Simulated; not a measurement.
# Run report: MgN2H7Cl, molecular dynamics (part 1 of 4)

The run: molecular dynamics of MgN2H7Cl. Method and program: UKS B3LYP/6-31G*.

It belongs to a series of runs on one base structure; here: dynamics from the highest image of the converged band.

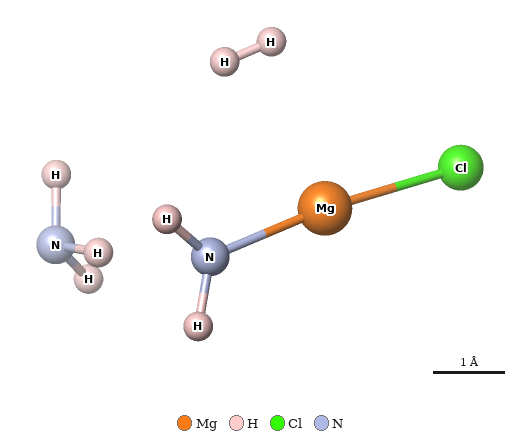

*The input geometry (ball-and-stick view, seen at a tilt). Sticks mark near contacts.*

Bond lengths as drawn: Cl–Mg 2.21 Å, H–H 0.75 Å, H–N 1.02 to 1.03 Å and Mg–N 1.90 Å.

Input:
```yaml
crystal:
  periodic: [false, false, false]
  atoms:
    - { symbol: Mg, position_ang: [-1.002811, -1.605744, 0.197321] }
    - { symbol: H, position_ang: [0.683221, -1.738117, -1.682175] }
    - { symbol: Cl, position_ang: [-2.336678, -2.755729, -1.137695] }
    - { symbol: H, position_ang: [0.312321, 1.51567, 0.382754] }
    - { symbol: "N", position_ang: [-0.025596, -0.516495, 1.411635] }
    - { symbol: H, position_ang: [1.035317, -1.238121, -1.254002] }
    - { symbol: "N", position_ang: [0.412843, 2.352322, -0.201181] }
    - { symbol: H, position_ang: [-0.425316, -0.084309, 2.24009] }
    - { symbol: H, position_ang: [0.971168, -0.615711, 1.584812] }
    - { symbol: H, position_ang: [-0.525427, 2.622508, -0.493641] }
    - { symbol: H, position_ang: [0.901058, 2.063525, -1.048118] }
magnetization:
  spin_polarized: true
basis:
  gaussian: { orbitals: "6-31G*" }
hamiltonian:
  xc: b3lyp
md:
  timestep: 0.5
  n_steps: 200
  ensemble: nve
  temperature: 300.0
  initial_velocities: maxwell_boltzmann
  seed: 7166
```

Run on 2 threads of AMD EPYC (Zen 4), 16 GiB of memory available, shared host.

Command:
```bash
dft run input.yaml --threads 2 --pin off --max-ram 3072MiB --backend cpu --events-out ev --progress --plain --runs-dir out
```

What the program printed:
```
Engine: dft, x86_64-unknown-linux-gnu
Functional definition: B3LYP
  parameter a0 = 0.2
  parameter ax = 0.72
  parameter ac = 0.81
  exchange = (1 - a0 - ax)*slater_x + ax*b88_x + a0*exact_x
  correlation = (1 - ac)*vwn_rpa_c + ac*lyp_c
904 factors; integrals over basis functions are off by at most 7.0e-4 eV
mean field evaluation 1: about -21050.1539 eV, gradient 5.6e1 eV
mean field evaluation 2: about -21009.6846 eV, gradient 9.5e1 eV
mean field evaluation 4: about -21062.8157 eV, gradient 8.7e0 eV
mean field evaluation 8: about -21063.1605 eV, gradient 1.6e-1 eV
mean field -21063.16063611 eV, -774.0568762541 hartree, gradient 3.4e-5 eV, S^2 0.000000; 0 other end points of the search recorded, 0 dependent functions left out
the calculation of the forces begins
reference -21063.16093709 eV, -774.0568873149 hartree; 25, 25 occupied and 57, 57 virtual orbitals, 904 factors
md step     0: t =     0.00 fs  T =   300.0 K  F+E_penalty+E_count = -21063.16063611 eV  E_kin = 0.349002 eV  conserved = -21062.81163412 eV  (27 SCF iters)
these checks for a lower state are left out or cut short: starts, cluster_reference, orbital_swaps, neighbouring_geometries, increment
904 factors; integrals over basis functions are off by at most 6.8e-4 eV
mean field evaluation 16: about -21063.1346 eV, gradient 6.1e-1 eV
mean field -21063.15391673 eV, -774.0566293215 hartree, gradient 2.2e-5 eV, S^2 0.000000; 0 other end points of the search recorded, 0 dependent functions left out
the calculation of the forces begins
reference -21063.15421772 eV, -774.0566403824 hartree; 25, 25 occupied and 57, 57 virtual orbitals, 904 factors
md step     1: t =     0.50 fs  T =   294.4 K  F+E_penalty+E_count = -21063.15391673 eV  E_kin = 0.342431 eV  conserved = -21062.81148549 eV  (31 SCF iters)
[... from here on the SCF iterations and repeated set-up lines of each step are left out, up to the last step ...]
md step     2: t =     1.00 fs  T =   280.5 K  F+E_penalty+E_count = -21063.13741747 eV  E_kin = 0.326337 eV  conserved = -21062.81108063 eV  (31 SCF iters)
md step     3: t =     1.50 fs  T =   263.8 K  F+E_penalty+E_count = -21063.11746149 eV  E_kin = 0.306843 eV  conserved = -21062.81061873 eV  (26 SCF iters)
md step     4: t =     2.00 fs  T =   250.1 K  F+E_penalty+E_count = -21063.10123524 eV  E_kin = 0.290913 eV  conserved = -21062.81032225 eV  (26 SCF iters)
md step     5: t =     2.50 fs  T =   243.3 K  F+E_penalty+E_count = -21063.09334872 eV  E_kin = 0.283021 eV  conserved = -21062.81032742 eV  (25 SCF iters)
md step     6: t =     3.00 fs  T =   243.4 K  F+E_penalty+E_count = -21063.09374065 eV  E_kin = 0.283129 eV  conserved = -21062.81061206 eV  (25 SCF iters)
md step     7: t =     3.50 fs  T =   246.7 K  F+E_penalty+E_count = -21063.09801877 eV  E_kin = 0.287012 eV  conserved = -21062.81100656 eV  (26 SCF iters)
md step     8: t =     4.00 fs  T =   248.2 K  F+E_penalty+E_count = -21063.10006908 eV  E_kin = 0.288785 eV  conserved = -21062.81128402 eV  (31 SCF iters)
md step     9: t =     4.50 fs  T =   244.4 K  F+E_penalty+E_count = -21063.09554628 eV  E_kin = 0.284262 eV  conserved = -21062.81128387 eV  (30 SCF iters)
md step    10: t =     5.00 fs  T =   235.0 K  F+E_penalty+E_count = -21063.08433748 eV  E_kin = 0.273329 eV  conserved = -21062.81100867 eV  (31 SCF iters)
md step    11: t =     5.50 fs  T =   223.4 K  F+E_penalty+E_count = -21063.07052654 eV  E_kin = 0.259894 eV  conserved = -21062.81063232 eV  (26 SCF iters)
md step    12: t =     6.00 fs  T =   214.4 K  F+E_penalty+E_count = -21063.05977936 eV  E_kin = 0.249395 eV  conserved = -21062.81038464 eV  (26 SCF iters)
md step    13: t =     6.50 fs  T =   211.0 K  F+E_penalty+E_count = -21063.05590379 eV  E_kin = 0.245521 eV  conserved = -21062.81038279 eV  (25 SCF iters)
md step    14: t =     7.00 fs  T =   213.6 K  F+E_penalty+E_count = -21063.05904465 eV  E_kin = 0.248475 eV  conserved = -21062.81056964 eV  (24 SCF iters)
md step    15: t =     7.50 fs  T =   219.7 K  F+E_penalty+E_count = -21063.06643733 eV  E_kin = 0.255629 eV  conserved = -21062.81080819 eV  (25 SCF iters)
md step    16: t =     8.00 fs  T =   226.4 K  F+E_penalty+E_count = -21063.07442256 eV  E_kin = 0.263421 eV  conserved = -21062.81100201 eV  (25 SCF iters)
md step    17: t =     8.50 fs  T =   231.1 K  F+E_penalty+E_count = -21063.07997017 eV  E_kin = 0.268845 eV  conserved = -21062.81112487 eV  (26 SCF iters)
md step    18: t =     9.00 fs  T =   232.1 K  F+E_penalty+E_count = -21063.08118449 eV  E_kin = 0.270005 eV  conserved = -21062.81117934 eV  (31 SCF iters)
md step    19: t =     9.50 fs  T =   228.8 K  F+E_penalty+E_count = -21063.07730729 eV  E_kin = 0.266144 eV  conserved = -21062.81116343 eV  (29 SCF iters)
md step    20: t =    10.00 fs  T =   221.5 K  F+E_penalty+E_count = -21063.06871825 eV  E_kin = 0.257645 eV  conserved = -21062.81107371 eV  (31 SCF iters)
md step    21: t =    10.50 fs  T =   211.4 K  F+E_penalty+E_count = -21063.05691426 eV  E_kin = 0.245983 eV  conserved = -21062.81093080 eV  (25 SCF iters)
md step    22: t =    11.00 fs  T =   200.6 K  F+E_penalty+E_count = -21063.04414648 eV  E_kin = 0.233360 eV  conserved = -21062.81078672 eV  (26 SCF iters)
md step    23: t =    11.50 fs  T =   190.8 K  F+E_penalty+E_count = -21063.03263506 eV  E_kin = 0.221939 eV  conserved = -21062.81069557 eV  (25 SCF iters)
md step    24: t =    12.00 fs  T =   183.2 K  F+E_penalty+E_count = -21063.02378704 eV  E_kin = 0.213115 eV  conserved = -21062.81067248 eV  (24 SCF iters)
md step    25: t =    12.50 fs  T =   178.2 K  F+E_penalty+E_count = -21063.01796806 eV  E_kin = 0.207273 eV  conserved = -21062.81069528 eV  (25 SCF iters)
md step    26: t =    13.00 fs  T =   175.4 K  F+E_penalty+E_count = -21063.01477989 eV  E_kin = 0.204028 eV  conserved = -21062.81075233 eV  (24 SCF iters)
md step    27: t =    13.50 fs  T =   173.9 K  F+E_penalty+E_count = -21063.01321264 eV  E_kin = 0.202356 eV  conserved = -21062.81085663 eV  (24 SCF iters)
md step    28: t =    14.00 fs  T =   172.4 K  F+E_penalty+E_count = -21063.01152672 eV  E_kin = 0.200539 eV  conserved = -21062.81098789 eV  (26 SCF iters)
md step    29: t =    14.50 fs  T =   169.0 K  F+E_penalty+E_count = -21063.00765158 eV  E_kin = 0.196593 eV  conserved = -21062.81105821 eV  (26 SCF iters)
md step    30: t =    15.00 fs  T =   162.9 K  F+E_penalty+E_count = -21063.00051471 eV  E_kin = 0.189533 eV  conserved = -21062.81098163 eV  (26 SCF iters)
md step    31: t =    15.50 fs  T =   155.2 K  F+E_penalty+E_count = -21062.99130130 eV  E_kin = 0.180535 eV  conserved = -21062.81076585 eV  (24 SCF iters)
md step    32: t =    16.00 fs  T =   148.6 K  F+E_penalty+E_count = -21062.98333388 eV  E_kin = 0.172818 eV  conserved = -21062.81051592 eV  (25 SCF iters)
md step    33: t =    16.50 fs  T =   146.2 K  F+E_penalty+E_count = -21062.98047559 eV  E_kin = 0.170111 eV  conserved = -21062.81036477 eV  (25 SCF iters)
md step    34: t =    17.00 fs  T =   150.2 K  F+E_penalty+E_count = -21062.98507856 eV  E_kin = 0.174679 eV  conserved = -21062.81039951 eV  (24 SCF iters)
md step    35: t =    17.50 fs  T =   159.9 K  F+E_penalty+E_count = -21062.99659271 eV  E_kin = 0.185963 eV  conserved = -21062.81062986 eV  (24 SCF iters)
md step    36: t =    18.00 fs  T =   172.3 K  F+E_penalty+E_count = -21063.01139999 eV  E_kin = 0.200414 eV  conserved = -21062.81098578 eV  (24 SCF iters)
md step    37: t =    18.50 fs  T =   182.8 K  F+E_penalty+E_count = -21063.02393593 eV  E_kin = 0.212602 eV  conserved = -21062.81133380 eV  (26 SCF iters)
md step    38: t =    19.00 fs  T =   186.8 K  F+E_penalty+E_count = -21063.02881839 eV  E_kin = 0.217304 eV  conserved = -21062.81151413 eV  (26 SCF iters)
md step    39: t =    19.50 fs  T =   182.2 K  F+E_penalty+E_count = -21063.02334736 eV  E_kin = 0.211939 eV  conserved = -21062.81140880 eV  (31 SCF iters)
md step    40: t =    20.00 fs  T =   170.4 K  F+E_penalty+E_count = -21063.00926734 eV  E_kin = 0.198236 eV  conserved = -21062.81103155 eV  (26 SCF iters)
md step    41: t =    20.50 fs  T =   156.3 K  F+E_penalty+E_count = -21062.99244392 eV  E_kin = 0.181871 eV  conserved = -21062.81057327 eV  (24 SCF iters)
md step    42: t =    21.00 fs  T =   145.8 K  F+E_penalty+E_count = -21062.97989140 eV  E_kin = 0.169580 eV  conserved = -21062.81031123 eV  (28 SCF iters)
md step    43: t =    21.50 fs  T =   142.0 K  F+E_penalty+E_count = -21062.97560423 eV  E_kin = 0.165201 eV  conserved = -21062.81040365 eV  (24 SCF iters)
md step    44: t =    22.00 fs  T =   143.9 K  F+E_penalty+E_count = -21062.97820946 eV  E_kin = 0.167451 eV  conserved = -21062.81075838 eV  (25 SCF iters)
md step    45: t =    22.50 fs  T =   147.2 K  F+E_penalty+E_count = -21062.98232005 eV  E_kin = 0.171200 eV  conserved = -21062.81111979 eV  (24 SCF iters)
md step    46: t =    23.00 fs  T =   147.1 K  F+E_penalty+E_count = -21062.98234973 eV  E_kin = 0.171077 eV  conserved = -21062.81127244 eV  (25 SCF iters)
md step    47: t =    23.50 fs  T =   141.5 K  F+E_penalty+E_count = -21062.97582801 eV  E_kin = 0.164666 eV  conserved = -21062.81116195 eV  (26 SCF iters)
md step    48: t =    24.00 fs  T =   131.9 K  F+E_penalty+E_count = -21062.96433367 eV  E_kin = 0.153455 eV  conserved = -21062.81087836 eV  (26 SCF iters)
md step    49: t =    24.50 fs  T =   121.7 K  F+E_penalty+E_count = -21062.95218027 eV  E_kin = 0.141607 eV  conserved = -21062.81057365 eV  (25 SCF iters)
md step    50: t =    25.00 fs  T =   114.9 K  F+E_penalty+E_count = -21062.94406791 eV  E_kin = 0.133683 eV  conserved = -21062.81038487 eV  (25 SCF iters)
md step    51: t =    25.50 fs  T =   113.9 K  F+E_penalty+E_count = -21062.94292296 eV  E_kin = 0.132537 eV  conserved = -21062.81038606 eV  (26 SCF iters)
md step    52: t =    26.00 fs  T =   118.8 K  F+E_penalty+E_count = -21062.94872658 eV  E_kin = 0.138160 eV  conserved = -21062.81056641 eV  (26 SCF iters)
md step    53: t =    26.50 fs  T =   127.1 K  F+E_penalty+E_count = -21062.95869221 eV  E_kin = 0.147857 eV  conserved = -21062.81083520 eV  (25 SCF iters)
md step    54: t =    27.00 fs  T =   135.5 K  F+E_penalty+E_count = -21062.96869406 eV  E_kin = 0.157633 eV  conserved = -21062.81106133 eV  (25 SCF iters)
md step    55: t =    27.50 fs  T =   141.1 K  F+E_penalty+E_count = -21062.97528708 eV  E_kin = 0.164139 eV  conserved = -21062.81114792 eV  (25 SCF iters)
md step    56: t =    28.00 fs  T =   142.7 K  F+E_penalty+E_count = -21062.97716244 eV  E_kin = 0.166062 eV  conserved = -21062.81110077 eV  (25 SCF iters)
md step    57: t =    28.50 fs  T =   141.0 K  F+E_penalty+E_count = -21062.97505565 eV  E_kin = 0.164041 eV  conserved = -21062.81101420 eV  (26 SCF iters)
md step    58: t =    29.00 fs  T =   137.0 K  F+E_penalty+E_count = -21062.97036474 eV  E_kin = 0.159401 eV  conserved = -21062.81096393 eV  (26 SCF iters)
md step    59: t =    29.50 fs  T =   131.6 K  F+E_penalty+E_count = -21062.96401956 eV  E_kin = 0.153089 eV  conserved = -21062.81093084 eV  (25 SCF iters)
md step    60: t =    30.00 fs  T =   125.3 K  F+E_penalty+E_count = -21062.95667761 eV  E_kin = 0.145820 eV  conserved = -21062.81085810 eV  (25 SCF iters)
md step    61: t =    30.50 fs  T =   119.3 K  F+E_penalty+E_count = -21062.94948425 eV  E_kin = 0.138733 eV  conserved = -21062.81075141 eV  (26 SCF iters)
md step    62: t =    31.00 fs  T =   114.6 K  F+E_penalty+E_count = -21062.94400691 eV  E_kin = 0.133326 eV  conserved = -21062.81068042 eV  (24 SCF iters)
md step    63: t =    31.50 fs  T =   112.2 K  F+E_penalty+E_count = -21062.94126841 eV  E_kin = 0.130571 eV  conserved = -21062.81069714 eV  (25 SCF iters)
md step    64: t =    32.00 fs  T =   111.9 K  F+E_penalty+E_count = -21062.94099023 eV  E_kin = 0.130205 eV  conserved = -21062.81078513 eV  (24 SCF iters)
md step    65: t =    32.50 fs  T =   112.5 K  F+E_penalty+E_count = -21062.94179981 eV  E_kin = 0.130915 eV  conserved = -21062.81088452 eV  (30 SCF iters)
md step    66: t =    33.00 fs  T =   112.7 K  F+E_penalty+E_count = -21062.94210206 eV  E_kin = 0.131158 eV  conserved = -21062.81094403 eV  (25 SCF iters)
md step    67: t =    33.50 fs  T =   111.7 K  F+E_penalty+E_count = -21062.94088454 eV  E_kin = 0.129942 eV  conserved = -21062.81094279 eV  (25 SCF iters)
md step    68: t =    34.00 fs  T =   109.4 K  F+E_penalty+E_count = -21062.93811167 eV  E_kin = 0.127236 eV  conserved = -21062.81087555 eV  (25 SCF iters)
md step    69: t =    34.50 fs  T =   106.7 K  F+E_penalty+E_count = -21062.93486208 eV  E_kin = 0.124122 eV  conserved = -21062.81073994 eV  (25 SCF iters)
md step    70: t =    35.00 fs  T =   105.5 K  F+E_penalty+E_count = -21062.93333628 eV  E_kin = 0.122777 eV  conserved = -21062.81055974 eV  (25 SCF iters)
md step    71: t =    35.50 fs  T =   108.3 K  F+E_penalty+E_count = -21062.93638196 eV  E_kin = 0.125958 eV  conserved = -21062.81042376 eV  (26 SCF iters)
md step    72: t =    36.00 fs  T =   116.6 K  F+E_penalty+E_count = -21062.94605531 eV  E_kin = 0.135594 eV  conserved = -21062.81046132 eV  (26 SCF iters)
md step    73: t =    36.50 fs  T =   129.8 K  F+E_penalty+E_count = -21062.96168873 eV  E_kin = 0.150963 eV  conserved = -21062.81072570 eV  (25 SCF iters)
md step    74: t =    37.00 fs  T =   144.5 K  F+E_penalty+E_count = -21062.97917158 eV  E_kin = 0.168068 eV  conserved = -21062.81110347 eV  (26 SCF iters)
md step    75: t =    37.50 fs  T =   155.9 K  F+E_penalty+E_count = -21062.99269686 eV  E_kin = 0.181318 eV  conserved = -21062.81137923 eV  (26 SCF iters)
md step    76: t =    38.00 fs  T =   160.4 K  F+E_penalty+E_count = -21062.99800905 eV  E_kin = 0.186611 eV  conserved = -21062.81139799 eV  (26 SCF iters)
md step    77: t =    38.50 fs  T =   157.8 K  F+E_penalty+E_count = -21062.99477915 eV  E_kin = 0.183617 eV  conserved = -21062.81116246 eV  (26 SCF iters)
md step    78: t =    39.00 fs  T =   151.1 K  F+E_penalty+E_count = -21062.98661058 eV  E_kin = 0.175801 eV  conserved = -21062.81080928 eV  (26 SCF iters)
md step    79: t =    39.50 fs  T =   144.8 K  F+E_penalty+E_count = -21062.97895502 eV  E_kin = 0.168433 eV  conserved = -21062.81052226 eV  (27 SCF iters)
md step    80: t =    40.00 fs  T =   142.5 K  F+E_penalty+E_count = -21062.97625839 eV  E_kin = 0.165817 eV  conserved = -21062.81044165 eV  (26 SCF iters)
md step    81: t =    40.50 fs  T =   145.4 K  F+E_penalty+E_count = -21062.97977345 eV  E_kin = 0.169173 eV  conserved = -21062.81060049 eV  (26 SCF iters)
md step    82: t =    41.00 fs  T =   151.4 K  F+E_penalty+E_count = -21062.98704712 eV  E_kin = 0.176138 eV  conserved = -21062.81090868 eV  (25 SCF iters)
md step    83: t =    41.50 fs  T =   156.6 K  F+E_penalty+E_count = -21062.99333119 eV  E_kin = 0.182140 eV  conserved = -21062.81119159 eV  (26 SCF iters)
md step    84: t =    42.00 fs  T =   157.3 K  F+E_penalty+E_count = -21062.99428884 eV  E_kin = 0.183013 eV  conserved = -21062.81127611 eV  (26 SCF iters)
md step    85: t =    42.50 fs  T =   152.6 K  F+E_penalty+E_count = -21062.98865258 eV  E_kin = 0.177562 eV  conserved = -21062.81109075 eV  (26 SCF iters)
md step    86: t =    43.00 fs  T =   144.9 K  F+E_penalty+E_count = -21062.97927256 eV  E_kin = 0.168541 eV  conserved = -21062.81073190 eV  (26 SCF iters)
md step    87: t =    43.50 fs  T =   138.6 K  F+E_penalty+E_count = -21062.97161121 eV  E_kin = 0.161190 eV  conserved = -21062.81042122 eV  (26 SCF iters)
md step    88: t =    44.00 fs  T =   137.6 K  F+E_penalty+E_count = -21062.97039930 eV  E_kin = 0.160053 eV  conserved = -21062.81034590 eV  (26 SCF iters)
md step    89: t =    44.50 fs  T =   143.0 K  F+E_penalty+E_count = -21062.97683164 eV  E_kin = 0.166317 eV  conserved = -21062.81051454 eV  (29 SCF iters)
md step    90: t =    45.00 fs  T =   152.7 K  F+E_penalty+E_count = -21062.98838737 eV  E_kin = 0.177607 eV  conserved = -21062.81078017 eV  (25 SCF iters)
md step    91: t =    45.50 fs  T =   163.3 K  F+E_penalty+E_count = -21063.00097941 eV  E_kin = 0.189993 eV  conserved = -21062.81098648 eV  (26 SCF iters)
md step    92: t =    46.00 fs  T =   172.2 K  F+E_penalty+E_count = -21063.01134422 eV  E_kin = 0.200275 eV  conserved = -21062.81106920 eV  (24 SCF iters)
md step    93: t =    46.50 fs  T =   178.0 K  F+E_penalty+E_count = -21063.01811751 eV  E_kin = 0.207068 eV  conserved = -21062.81104939 eV  (26 SCF iters)
md step    94: t =    47.00 fs  T =   181.0 K  F+E_penalty+E_count = -21063.02158775 eV  E_kin = 0.210609 eV  conserved = -21062.81097898 eV  (25 SCF iters)
md step    95: t =    47.50 fs  T =   182.2 K  F+E_penalty+E_count = -21063.02289233 eV  E_kin = 0.211988 eV  conserved = -21062.81090458 eV  (26 SCF iters)
md step    96: t =    48.00 fs  T =   182.6 K  F+E_penalty+E_count = -21063.02324516 eV  E_kin = 0.212387 eV  conserved = -21062.81085779 eV  (26 SCF iters)
md step    97: t =    48.50 fs  T =   182.7 K  F+E_penalty+E_count = -21063.02340089 eV  E_kin = 0.212547 eV  conserved = -21062.81085411 eV  (26 SCF iters)
md step    98: t =    49.00 fs  T =   182.7 K  F+E_penalty+E_count = -21063.02341547 eV  E_kin = 0.212531 eV  conserved = -21062.81088466 eV  (26 SCF iters)
md step    99: t =    49.50 fs  T =   182.1 K  F+E_penalty+E_count = -21063.02281154 eV  E_kin = 0.211899 eV  conserved = -21062.81091295 eV  (26 SCF iters)
md step   100: t =    50.00 fs  T =   180.7 K  F+E_penalty+E_count = -21063.02115593 eV  E_kin = 0.210258 eV  conserved = -21062.81089757 eV  (24 SCF iters)
md step   101: t =    50.50 fs  T =   178.6 K  F+E_penalty+E_count = -21063.01865844 eV  E_kin = 0.207817 eV  conserved = -21062.81084140 eV  (26 SCF iters)
md step   102: t =    51.00 fs  T =   176.5 K  F+E_penalty+E_count = -21063.01609533 eV  E_kin = 0.205288 eV  conserved = -21062.81080686 eV  (26 SCF iters)
md step   103: t =    51.50 fs  T =   174.5 K  F+E_penalty+E_count = -21063.01390596 eV  E_kin = 0.203059 eV  conserved = -21062.81084726 eV  (26 SCF iters)
md step   104: t =    52.00 fs  T =   172.4 K  F+E_penalty+E_count = -21063.01146507 eV  E_kin = 0.200540 eV  conserved = -21062.81092529 eV  (26 SCF iters)
md step   105: t =    52.50 fs  T =   169.1 K  F+E_penalty+E_count = -21063.00765133 eV  E_kin = 0.196712 eV  conserved = -21062.81093921 eV  (26 SCF iters)
```

Time and hardware: the B3LYP/6-31G* dynamics run behind this (11 atoms in its input) needed 6.5 min of wall time on 2 threads of AMD EPYC 9R14 (Zen 4). The machine was shared, so the time is rough. The program was a development build.
